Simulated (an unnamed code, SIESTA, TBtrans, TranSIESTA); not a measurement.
# Green-function transport: Ca(111) with the stacking steps - + -, part 2 of 4

Which level of theory is enough for the transmission of Ca(111) with the stacking steps - + -? The current runs along the third cell vector; the first and last atoms are layers of the leads.

SIESTA 5.4.2, TranSIESTA 5.4.2, TBtrans 5.4.2 and the unnamed code; PBE, numerical atomic orbitals (DZP), PseudoDojo norm-conserving files converted to PSML; other levels are named step by step (the session's first sound run).

So far. Step 2 (Bulk run of the lead): SIESTA lists orbital radii in bohr. The longest on the lead's atoms, 8.41 bohr, is 4.45 Å, so two such orbitals overlap up to 8.90 Å; the nearest atoms of layers two apart are 12.95 Å apart. The projectors of the pseudopotentials let the Hamiltonian reach a little farther than the overlap. Step 3 (Self-consistent junction, 0 V, case PBE, DZP): The open region is not held to a fixed charge; it ends 0.0015 electron over neutrality, which is small.

**4. Transmission at zero bias, case PBE, DZP**

This step: PBE, numerical atomic orbitals (DZP), PseudoDojo norm-conserving files converted to PSML; open system by non-equilibrium Green functions (TBtrans 5.4.2).

With the Hamiltonian fixed, the transmission follows on an energy grid along the real axis; no further self-consistency is needed.

The input, TBT.fdf:

```
TS.Voltage 0 eV
%block TBT.k
  14 0 0 0.0
  0 14 0 0.0
  0 0 1 0.0
%endblock TBT.k
%block TBT.Contour.line
  from -1.02 eV to 1.02 eV
  delta 0.04 eV
  method mid-rule
%endblock TBT.Contour.line
TBT.T.Bulk true
TBT.DOS.Gf true
TBT.T.Eig 0
TBT.Elecs.Eta 0.0001 eV
%include DEV.fdf
```

Run with:

```sh
$ OMP_NUM_THREADS=1 mpirun -n 4 tbtrans TBT.fdf > dzp.tbt0.out
```

Numbers of over 12 decimals in the logs are rounded to 6 here.

Log:

```text
[set-up: chosen lines alone; mixer, timer, moment and ruler lines and repeats of a warning are left out throughout]
                           *  WELCOME TO TBtrans  *
reinit: Reading from file TBT.fdf
reinit: System Label: DEV
tbt: Number of transport k-points = 100
tbt: Electronic temperature (reference)             =  300.0000 K
tbt: No applied bias
tbt:           >> Electrodes <<
tbt: >> Left
tbt:   Chemical shift                               =    0.000000 eV
tbt:   Electronic temperature                       =  300.000000 K
tbt:   Electrode self-energy imaginary Eta          =  0.1000E-03 eV
tbt: >> Right
tbt:   Chemical shift                               =    0.000000 eV
tbt:   Electronic temperature                       =  300.000000 K
tbt:   Electrode self-energy imaginary Eta          =  0.1000E-03 eV
ts:              >> TBtrans contour <<
 Left principal cell is perfect!
 Right principal cell is perfect!
Region (10): [A]-device
  [ 4 -- 13 ]
  [ 1 -- 3 ]
  [ 4 -- 5 ]
  [ 14 -- 16 ]
  [ 12 -- 13 ]
Region (6): [TRI] device region
tbt: Estimated file size of DEV.TBT.nc: 2.867 MB
[...]
Currents (ensure entire Fermi function window):
Left -> Right, V [V] / I [A]:  0.00000     V /  0.00000     A
Left -> Right, V [V] / P [W]:  0.00000     V /  0.00000     W
```

Numbers from this step:

```
transmission at the Fermi level : 1.063
open channels of the lead       : 1.198
conductance                     : 1.068 G₀
conductance per area            : 6.27e14 S/m²
```

One spin. Table of transmission by energy, zero at the Fermi level:

```tsv
energy (eV)	transmission
-1.000	0.995
-0.920	0.983
-0.840	1.06
-0.800	0.954
-0.720	1.03
-0.600	1.11
-0.520	1.06
-0.400	1.08
-0.360	1.09
-0.320	1.04
-0.200	1.03
-0.120	1.03
0.000	1.06
0.040	1.12
0.120	1.00
0.200	0.947
0.320	0.916
0.400	0.870
0.480	0.885
0.600	0.947
0.720	1.14
0.800	1.15
0.880	1.19
1.000	1.21
```

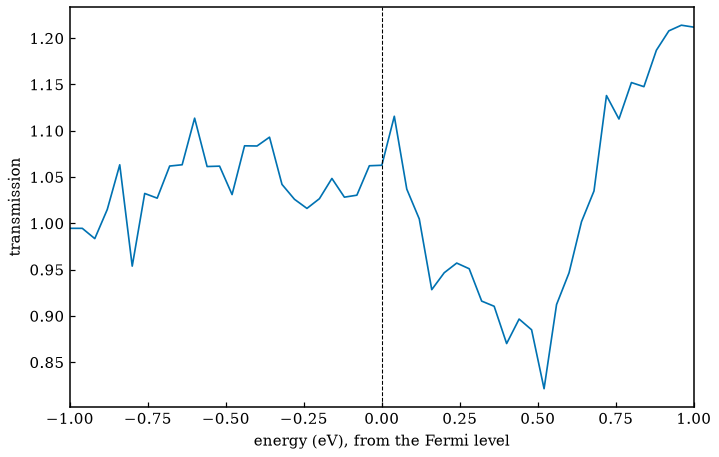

Transmission against energy.

At the mean Fermi level; k in fractions of b1, b2. Transmission by k, the first 40 of 100 rows:

```tsv
k1	k2	weight	t
-0.4286	-1.24e-17	0.0102	1.659
-0.3571	9.60e-18	0.0102	0.9984
-0.2857	-7.14e-18	0.0102	9.16e-8
-0.2143	-6.22e-18	0.0102	0.9997
-0.1429	-3.57e-18	0.0102	0.9999
-0.07143	-1.79e-18	0.0102	0.9999
0	0	0.005102	0.9999
0.5	2.05e-17	0.005102	1.661
-0.4286	0.07143	0.0102	1.69
-0.3571	0.07143	0.0102	0.9413
-0.2857	0.07143	0.0102	0.9991
-0.2143	0.07143	0.0102	5.87e-6
-0.1429	0.07143	0.0102	0.9998
-0.07143	0.07143	0.0102	0.9999
0	0.07143	0.0102	0.9999
0.07143	0.07143	0.0102	0.9999
0.1429	0.07143	0.0102	0.9999
0.2143	0.07143	0.0102	0.9998
0.2857	0.07143	0.0102	5.86e-6
0.3571	0.07143	0.0102	0.9991
0.4286	0.07143	0.0102	0.9414
0.5	0.07143	0.0102	1.69
-0.4286	0.1429	0.0102	1.698
-0.3571	0.1429	0.0102	1.49
-0.2857	0.1429	0.0102	0.9929
-0.2143	0.1429	0.0102	0.9954
-0.1429	0.1429	0.0102	0.9951
-0.07143	0.1429	0.0102	0.9998
0	0.1429	0.0102	0.9999
0.07143	0.1429	0.0102	0.9999
0.1429	0.1429	0.0102	0.9999
0.2143	0.1429	0.0102	0.9998
0.2857	0.1429	0.0102	0.9951
0.3571	0.1429	0.0102	0.9954
0.4286	0.1429	0.0102	0.9929
0.5	0.1429	0.0102	1.49
-0.4286	0.2143	0.0102	1.545
-0.3571	0.2143	0.0102	1.545
-0.2857	0.2143	0.0102	0.9978
-0.2143	0.2143	0.0102	0.9908
```

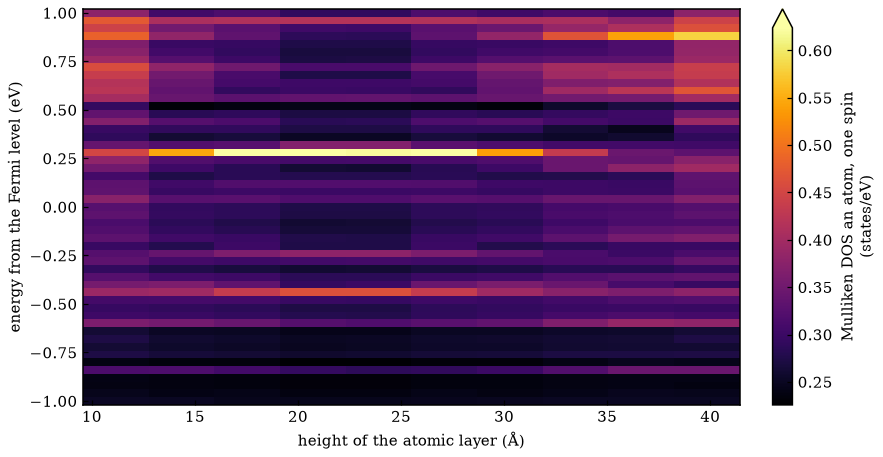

Mulliken DOS an atom, one spin over height of the atomic layer and energy from the Fermi level.

One spin. Table of open channels of the lead by energy, zero at the Fermi level:

```tsv
energy (eV)	open channels of the lead
-1.000	0.994
-0.920	0.984
-0.800	0.955
-0.720	1.05
-0.600	1.14
-0.520	1.08
-0.400	1.11
-0.320	1.08
-0.200	1.11
-0.120	1.14
0.000	1.20
0.120	1.20
0.200	1.15
0.320	1.06
0.400	1.03
0.480	1.11
0.600	1.11
0.720	1.35
0.800	1.29
0.880	1.35
1.000	1.29
```

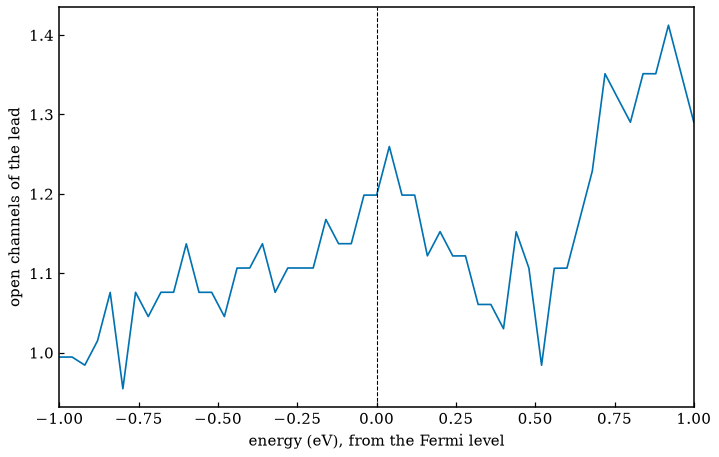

Open channels of the lead, plotted against energy.

One spin; device region. Table of density of states, device by energy, zero at the Fermi level; read off at these points:

```tsv
energy (eV)	density of states, device (states/eV)
-1.000	2.48
-0.880	2.37
-0.760	2.66
-0.640	2.53
-0.520	2.89
-0.440	4.09
-0.400	3.30
-0.280	3.14
-0.160	3.14
-0.040	3.00
0.000	2.98
0.040	3.37
0.160	2.88
0.280	5.37
0.400	2.81
0.520	2.53
0.640	3.47
0.720	3.77
0.760	3.24
0.880	4.08
0.960	4.19
1.000	3.21
```

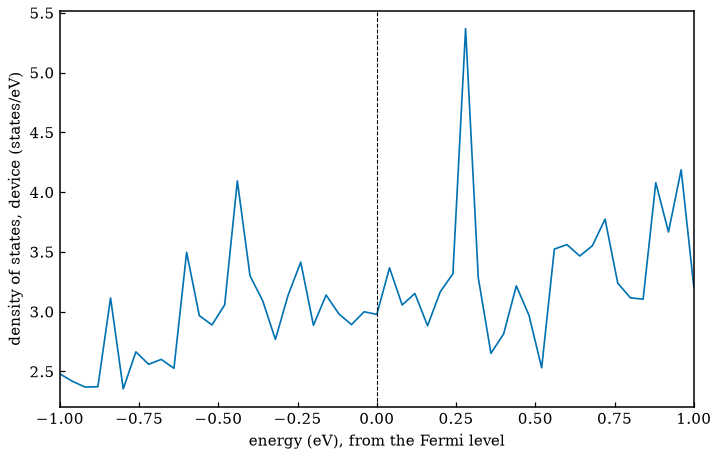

Density of states, device against energy.

The conductance is 1.07 G0. By hand: With G0 = 2e²/h = 77.48 µS, G = 1.07 × 77.48 µS = 82.7 µS, a resistance of 12.1 kΩ a cell. Per area that is a resistance of 0.00159 Ω µm², or 0.183 fΩ m² once the contact resistance of the lead's 1.206 channels (thermal mean) is taken off.

**5. The same cell by plane waves**

This step: PBE, plane waves with PAW; transmission by layers (unnamed code).

Plane waves have no basis tied to the atoms, so this run checks the orbital bases from outside. It uses PAW potentials and a periodic cell whose end atoms stand for the leads. Level: PBE, plane waves with PAW; transmission by layers.

The input, input.yaml:

```yaml
crystal:
  lattice:
    - [3.9032294321, 0.0, 0.0]
    - [1.9516147161, 3.380295845, 0.0]
    - [0.0, 0.0, 50.9915757748]
  atoms:
    - { symbol: Ca, position: [0.0, 0.0, 0.03125] }
    - { symbol: Ca, position: [0.333333333, 0.333333333, 0.09375] }
    - { symbol: Ca, position: [0.666666667, 0.666666667, 0.15625] }
    - { symbol: Ca, position: [0.0, 0.0, 0.21875] }
    - { symbol: Ca, position: [0.333333333, 0.333333333, 0.28125] }
    - { symbol: Ca, position: [0.666666667, 0.666666667, 0.34375] }
    - { symbol: Ca, position: [0.333333333, 0.333333333, 0.40625] }
    - { symbol: Ca, position: [0.666666667, 0.666666667, 0.46875] }
    - { symbol: Ca, position: [0.333333333, 0.333333333, 0.53125] }
    - { symbol: Ca, position: [0.666666667, 0.666666667, 0.59375] }
    - { symbol: Ca, position: [0.0, 0.0, 0.65625] }
    - { symbol: Ca, position: [0.333333333, 0.333333333, 0.71875] }
    - { symbol: Ca, position: [0.666666667, 0.666666667, 0.78125] }
    - { symbol: Ca, position: [0.0, 0.0, 0.84375] }
    - { symbol: Ca, position: [0.333333333, 0.333333333, 0.90625] }
    - { symbol: Ca, position: [0.666666667, 0.666666667, 0.96875] }
kpoints:
  mp_grid: { grid: [8, 8, 1] }
hamiltonian:
  xc: pbe
scf:
  occupations: { method: fermi_dirac, width: 0.05 }
output:
  transmission: { leads: [[0, 3]], e_range: [-1.0, 1.0], de: 0.04, kmesh: [14, 14] }
  write_potential: true
  write_density: true
  volumetric_format: npy
```

Run with:

```sh
$ dft run input.yaml --threads 4 --pin off --max-ram 7168MiB --backend cpu --events-out ev --progress --plain --runs-dir out
```

Log:

```text
Engine: dft, aarch64-unknown-linux-gnu
Pseudopotentials: kind: paw
Pseudopotential: Ca, paw, valence charge 10, recommended cutoff 420 eV (normal), Ca.paw
Functional definition: PBE
  parameter kappa = 0.804
  parameter beta = 0.066725
  exchange = pbe_x(kappa = kappa, mu = beta*pi^2/3)
  correlation = pbe_c(beta = beta)
Crystal: 16 atoms, lattice volume = 672.786 Å³
Basis set: ecut = 420 eV, 13323 PW (Γ)
Bands: 96, of which v1, the nominal top of the filled ones, is band 80 counted from 1 (79 counted from 0)
Symmetry: 12 space group operations
Space group: P-3m1 (ITA 164), of the structure as read, at distance tolerance 8.8e-5 Å
k-points: 10 of 64
Non-local potential: Ca, projectors of the file, l = 0: 3, l = 1: 2, l = 2: 2
PAW form: soft (Blöchl's): semilocal exchange-correlation on the pseudo side does not see the compensation charge
PAW one-centre angular grid: Ca, 110 points (default); XC on 64 Gauss nodes
Initial density: superposition of atomic densities (neutral atoms: chi_scale 0, normalization atom), corrected by the library's trained network
Initial wavefunctions: pseudopotential atomic-orbital guess
Functional: x = pbe(κ = 0.804, μ = 0.219515), c = pbe(β = 0.066725)
SCF iter   1: F=—  HF=-29069.837697 eV  |F-HF|=—  |Δ(HF+E_count)|=         —  Δρ=1.20e-3  dr2=1.20e0  ethr=1.77e-3  ⟨swp⟩=15.1  Hψ=5203  notcnv=0  defer=1
preconditioner: auto → Kerker (q_TF=auto, 2.147 Å⁻¹)  [metal: Δε(μ)=0.015 eV  Ē_g=2.041 eV  σ=0.050 eV  W_gap=0.08  n_scr=136 (ndim 8)  ℏωp=8.1 eV  f_vac=0.000  D(μ)=18.06/eV (n_scr^D=148)]
SCF iter   2: F=—  HF=-29069.851114 eV  |F-HF|=—  |Δ(HF+E_count)|=   1.34e-2  Δρ=6.88e-4  dr2=2.10e-1  ethr=7.48e-4  ⟨swp⟩=1.1  Hψ=1112  notcnv=0  defer=3
SCF iter   3: F=—  HF=-29069.851462 eV  |F-HF|=—  |Δ(HF+E_count)|=   3.48e-4  Δρ=2.43e-4  dr2=8.71e-3  ethr=1.31e-4  ⟨swp⟩=1.0  Hψ=955  notcnv=0  defer=3
SCF iter   4: F=—  HF=-29069.851643 eV  |F-HF|=—  |Δ(HF+E_count)|=   1.81e-4  Δρ=6.31e-5  dr2=5.04e-4  ethr=5.44e-6  ⟨swp⟩=1.8  Hψ=1002  notcnv=0  defer=3
SCF iter   5: F=—  HF=-29069.851678 eV  |F-HF|=—  |Δ(HF+E_count)|=   3.49e-5  Δρ=2.02e-5  dr2=2.07e-4  ethr=3.15e-7  ⟨swp⟩=1.8  Hψ=1079  notcnv=0  defer=3
SCF iter   6: F=—  HF=-29069.851660 eV  |F-HF|=—  |Δ(HF+E_count)|=   1.82e-5  Δρ=5.04e-6  dr2=4.60e-6  ethr=1.30e-7  ⟨swp⟩=1.1  Hψ=956  notcnv=0  defer=3
SCF iter   7: F=—  HF=-29069.851840 eV  |F-HF|=—  |Δ(HF+E_count)|=   1.81e-4  Δρ=1.55e-6  dr2=6.17e-7  ethr=2.87e-9  ⟨swp⟩=2.2  Hψ=1118  notcnv=0  defer=3
SCF iter   8: F=-29069.851840 eV  HF=-29069.851840 eV  |F-HF|=1.65e-8  |Δ(HF+E_count)|=   8.24e-9  Δρ=5.17e-7  dr2=1.90e-8  ethr=6.25e-11  ⟨swp⟩=22.1  Hψ=3099  notcnv=0
SCF 1 converged in 8 iterations: F = -29069.851840 eV  dr2 = 1.90e-8
  greatest PAW one-centre occupation: 0.996 electrons in one spin orbital (limit 2), on the Ca atom at site 7 (counted from 0), in its partial waves of l = 0
transmission: 178 of 1776 steps passed
transmission: 356 of 1776 steps passed
[...]
transmission: 1776 of 1776 steps passed
SCF converged after 8 iterations
Free energy (F): -29069.851840 eV
Harris-Foulkes:  -29069.851840 eV  (|F-HF|=1.65e-8)
Internal energy: -29069.698608 eV  (E = F + TS)
E sigma→0 (E₀):  -29069.775224 eV
Entropy (-TS):   -0.153232 eV (-9.577 meV/atom)
Fermi energy:    4.963937 eV
--- Per-component energies (eV) ---
  E_band       = -2798.835096
  E_kinetic    = 4408.676432
  E_local      = -13560.875493  (includes V_loc(G=0)·N_el)
  E_nonlocal   = 1018.629373
  E_hartree    = 4538.283080
  E_xc         = -2174.438309
  E_vxc        = -2710.312333  (∫ρ·V_xc dr)
  E_paw        = -13731.896066  (= ΣΔE_a)
  E_vpaw       = -1031.517269  (= ΣTr[D̂ρ^β])
  E_aug_tail   = -0.000097  (compensation charges beyond the density's cutoff)
  E_ewald      = -9568.077528
  E_smearing   = -0.153232  (= −TS)
  E_closure    = 0.000000  (closes the sum)
  Σ components = -29069.851840   (vs F -29069.851840, Δ=0.00e0)
--- Band table (eV; the first three rows and the last of 10) ---
  k-point 0: bands = [... 76 lower, 3.0631, 3.6353, 3.6447, 3.9834, 4.8069, 5.1025, 5.1077, 5.5648, ... 12 higher]
  k-point 1: bands = [... 76 lower, 3.2654, 3.8394, 3.8477, 4.2157, 4.8303, 5.1444, 5.1581, 5.5852, ... 12 higher]
  k-point 2: bands = [... 76 lower, 3.8090, 4.3475, 4.3520, 4.8167, 4.9225, 5.2732, 5.3696, 5.6088, ... 12 higher]
  k-point 9: bands = [... 76 lower, 4.8131, 4.9242, 4.9369, 4.9584, 5.0032, 5.0495, 5.1190, 5.1857, ... 12 higher]
--- Transmission ---
  basis      : 121 plane waves across, 74 finite elements along
  points     : 24, standing for a mesh of 14 x 14
  energies   : 51 from -1.000000 to 1.000000 eV about the Fermi level, 0.040000 eV apart; the leads are filled to 0.000000 eV, and channels, transmission and decay are at 0.000000 eV
  crystal 0  : Ca3, at the sites [0, 3], period 9.5609 Å, over 44.62 Å; its Hamiltonian steps by up to 19.4 meV
    offset         : up to 0.0000 Å between an atom of the period and one for which it stands
    channels       : 1.091837e0 a spin
    conductance    : none, the energies end too early or step too widely for 300 K: set another output.transmission.e_range or a lower de, or, where they end at an eighth of basis.ecutwfc, a higher one
  junction   : crystal 0 to crystal 0, -3.19 to 38.24 Å
    transmission   : 7.792961e-1 a spin
    conductance    : none, the energies end too early or step too widely for 300 K: set another output.transmission.e_range or a lower de, or, where they end at an eighth of basis.ecutwfc, a higher one
```

It took 2.1 min on 4 threads; peak memory 1.6 GiB; 7.9 min of CPU time.

Numbers from this step:

| Quantity | Value |
| --- | --- |
| free energy | -29069.8518 eV |
| transmission at the Fermi level | 0.7793 |

One spin. Table of transmission by energy, zero at the Fermi level:

```tsv
energy (eV)	transmission
-1.000	0.829
-0.880	0.826
-0.800	0.896
-0.760	0.893
-0.640	0.844
-0.520	0.826
-0.400	0.709
-0.280	0.731
-0.160	0.664
-0.040	0.664
0.000	0.779
0.040	0.725
0.160	0.441
0.280	0.631
0.360	0.782
0.400	0.634
0.480	0.679
0.520	0.668
0.640	0.649
0.760	0.462
0.840	0.491
0.880	0.425
1.000	0.527
```

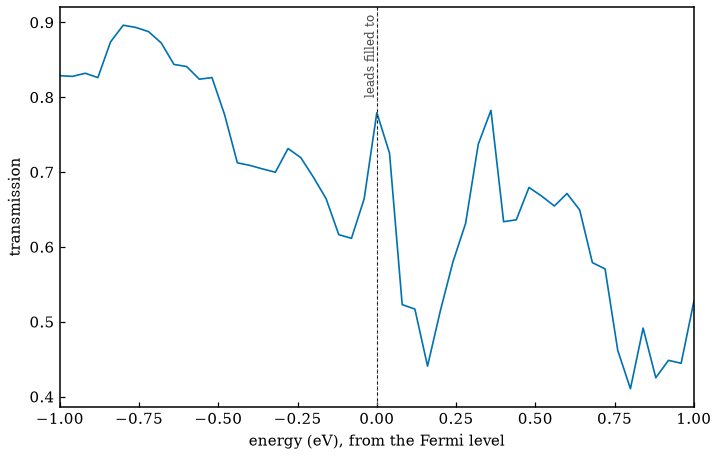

Transmission, plotted against energy.

One spin. Table of open channels of the lead by energy, zero at the Fermi level:

```tsv
energy (eV)	open channels of the lead
-1.000	0.832
-0.920	0.842
-0.800	0.903
-0.720	0.903
-0.600	0.872
-0.520	0.872
-0.400	0.796
-0.320	0.857
-0.200	0.735
-0.120	0.755
0.000	1.09
0.120	0.786
0.200	0.724
0.320	0.969
0.400	0.969
0.480	1.09
0.600	1.26
0.720	0.985
0.800	1.02
0.880	1.26
1.000	1.31
```

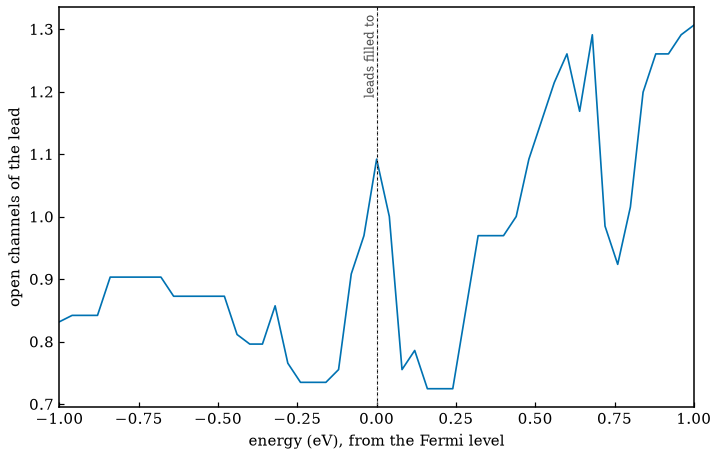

Open channels of the lead, plotted against energy.

The transmission at the Fermi level is 0.779.

The transmission at the Fermi level comes to 0.779.

(Part 2 of 4 ends here.)

[Logs are printed without paths, hosts, clocks, repeated set-up lines and the standing remarks that a program may print on its own settings, such as how far it seeks lower states.]

[Hosts, paths, dates, database ids (printed as entryN), source tags and the programs' standing remarks are cut or masked in the printed files.]

[The hand estimate by Mott's formula is printed only where it lies within 25 % of the full integral.]
